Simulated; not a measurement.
## Electronic structure of CH$_{2}$Al$_{2}$F (charge +1) in real space

```yaml
atoms:
  - { symbol: C, position_ang: [0.5598, -0.1735, 0.6964] }
  - { symbol: Al, position_ang: [-0.7788, 0.3698, -0.7024] }
  - { symbol: Al, position_ang: [-0.9321, -1.0096, 1.7541] }
  - { symbol: F, position_ang: [-2.0561, -0.4439, 0.3813] }
  - { symbol: H, position_ang: [1.3457, -0.8750, 0.3515] }
  - { symbol: H, position_ang: [1.0839, 0.6638, 1.1993] }
```

Geometry: B3LYP-D3(BJ)/def2-SVP.

The calculation used isolated molecule in a Gaussian basis; Kohn-Sham density functional theory, functional PBE0.

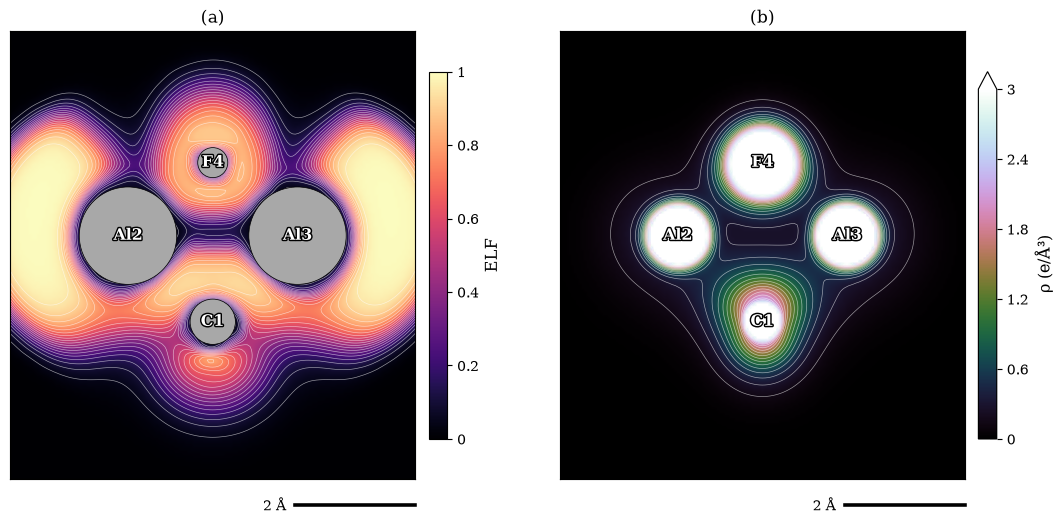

Figure 1. (a) ELF; (b) electron density on the plane of atoms C1, Al2 and F4. Grey discs cover the atomic cores in the ELF map.

### Read the bonding off the picture.

- The plane passes through C, Al and F nuclei.
- Al–F (1.86 Å): ρ is about 0.53 e/Å³ halfway; the ELF peaks at about 0.85 in the valence shell of F, 0.5 Å from its nucleus, and is about 0.35 at the midpoint.
- C–Al (2.01 Å): ρ is about 0.61 e/Å³ halfway; the ELF peaks at about 0.90 between the atoms: a shared but strongly polarised pair.
- The ELF also peaks beside F4, away from the bonds: lone-pair regions.

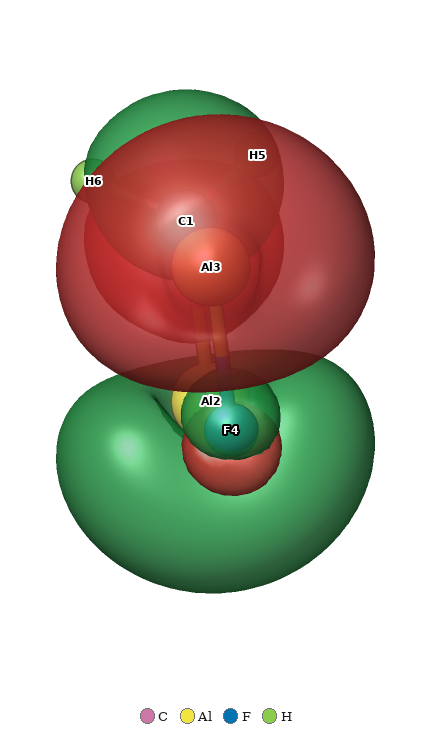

Figure 2. The LUMO at ±0.08 Å⁻³ᐟ² (green and red are the two phases), seen at an oblique angle.

### Where does this orbital lie, and at what energy?

Its weight (Hirshfeld) is mainly on Al2 (about 35 %), Al3 (about 35 %) and C1 (about 20 %). Its energy is −8.85 eV.

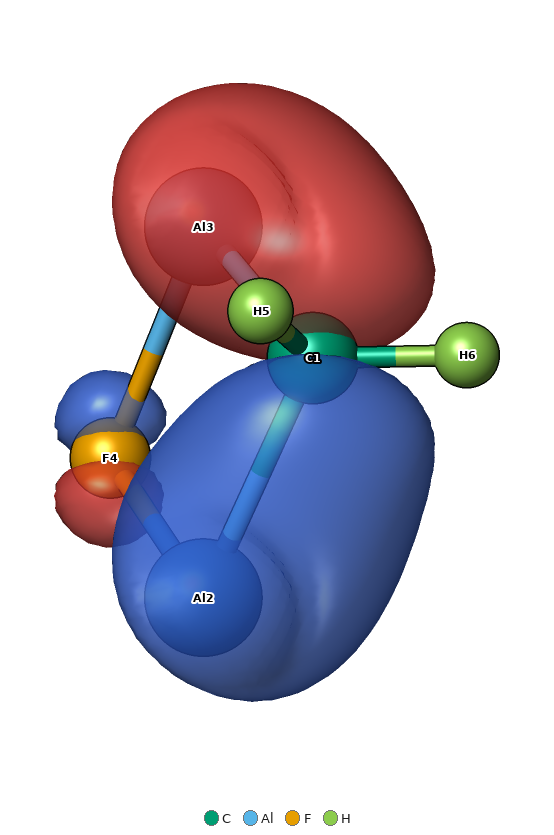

Figure 3. The HOMO−1 at ±0.15 Å⁻³ᐟ² (red and blue are the two phases), seen at an oblique angle.

### Where does this orbital lie, and at what energy?

It lies mainly on C1 (about 40 %), Al2 (about 25 %) and Al3 (about 25 %). Its energy is −14.19 eV.

Time and hardware: the run behind this (6 atoms in its input) needed 8.7 s of wall time on one thread of AMD EPYC 7R43 (Zen 3). Command: `dft run input.yaml --threads 1 --pin off --max-ram 2610MiB --events-out events.jsonl --progress --plain --runs-dir runs`. The host was shared with other jobs. The program was a development build.
